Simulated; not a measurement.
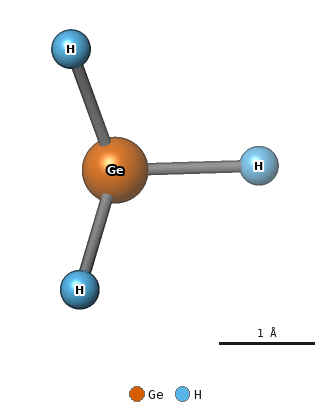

Figure 1. The structure as given in the input (ball-and-stick view, seen at a tilt). Sticks mark near contacts.

**Run report: GeH3, single-point calculation**

- system: GeH3, multiplicity 2
- method: r2SCAN/def2-TZVP, UKS

The geometry was optimised with wB97X-V/def2-SVP.

The input
```yaml
crystal:
  periodic: [false, false, false]
  atoms:
    - {symbol: Ge, position_ang: [0.295290, 0.960395, -0.095400]}
    - {symbol: H, position_ang: [0.030326, 1.503203, -1.511125]}
    - {symbol: H, position_ang: [-0.652743, 1.610027, 0.928548]}
    - {symbol: H, position_ang: [1.766027, 1.170174, 0.307178]}
basis:
  gaussian: {orbitals: def2-TZVP}
magnetization: {spin_polarized: true, initial_magnetization: 1}
hamiltonian: {xc: {name: r2SCAN}}
```

Hardware: 1 thread of Arm Neoverse V2, 24 GiB of memory available, shared host.

Command:
```bash
dft run job.yaml --threads 1 --pin off --max-ram 3480MiB --events-out events.jsonl --progress --plain --runs-dir runs
```

The program's output
```
Functional definition: r2SCAN
  name "r2SCAN"
  parameter k0 = 0.174
  parameter k1 = 0.065
  parameter a1 = 4.9479
  exchange = r2scan_x(k0 = k0, k1 = k1, a1 = a1)
  correlation = r2scan_c
490 factors; their error is unknown
mean field evaluation 1: about -56564.7731 eV, gradient 1.3e1 eV
mean field evaluation 2: about -56565.0286 eV, gradient 1.3e1 eV
mean field evaluation 4: about -56565.2726 eV, gradient 3.3e-1 eV
mean field evaluation 8: about -56565.2644 eV, gradient 9.0e-3 eV
mean field -56565.26436079 eV, -2078.7351239456 hartree, gradient 1.6e-5 eV, S^2 0.753590; 0 other end points of the search recorded, 0 dependent functions left out
reference -56565.26437093 eV, -2078.7351243185 hartree; 18, 17 occupied and 48, 49 virtual orbitals, 490 factors
Total energy: -56565.26437093 eV, -2078.7351243185 hartree
```

Key numbers

```json
{"quantity": "outcome", "value": "converged"}
{"quantity": "total energy", "value": "−2078.735124 hartree"}
{"quantity": "basis functions", "value": "66"}
{"quantity": "⟨S²⟩", "value": "0.754"}
{"quantity": "SCF solution under orbital rotations", "value": "stable"}
{"quantity": "wall time", "value": "2.6 s"}
{"quantity": "peak memory", "value": "0.12 GiB"}
```
